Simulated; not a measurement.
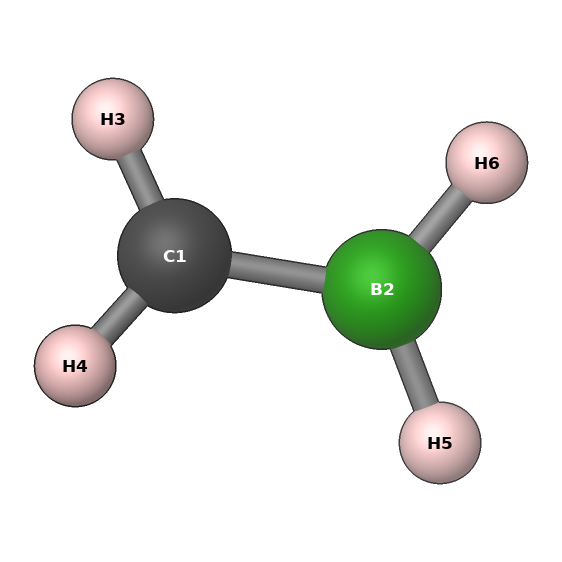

Simulated data, not a measurement (program: the program).

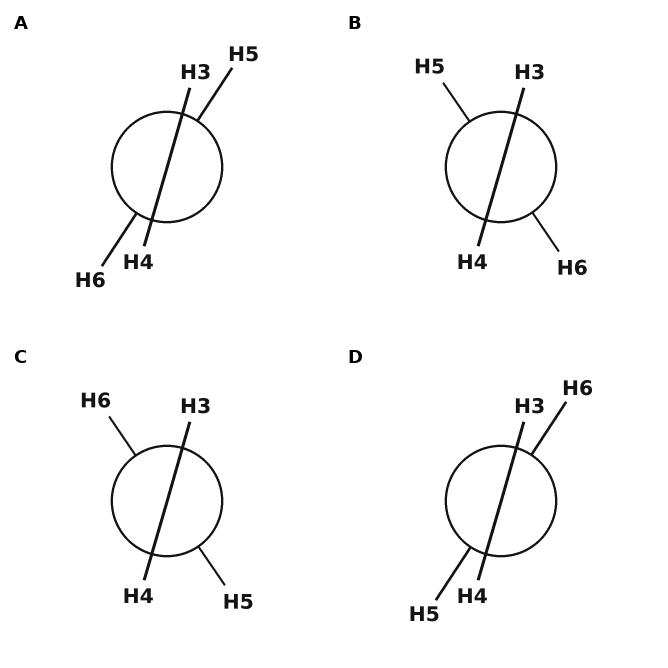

Atoms fade into the background with distance from the viewer. Bonds that would overlap in a projection are set slightly apart. The species is neutral and a spin doublet. Geometry: a fixed input geometry, not necessarily a minimum.

> Which Newman projection shows the view along C1–B2, with C1 in front?

D. The torsion angle H3–C1–B2–H5 is −171°, antiperiplanar (anti).
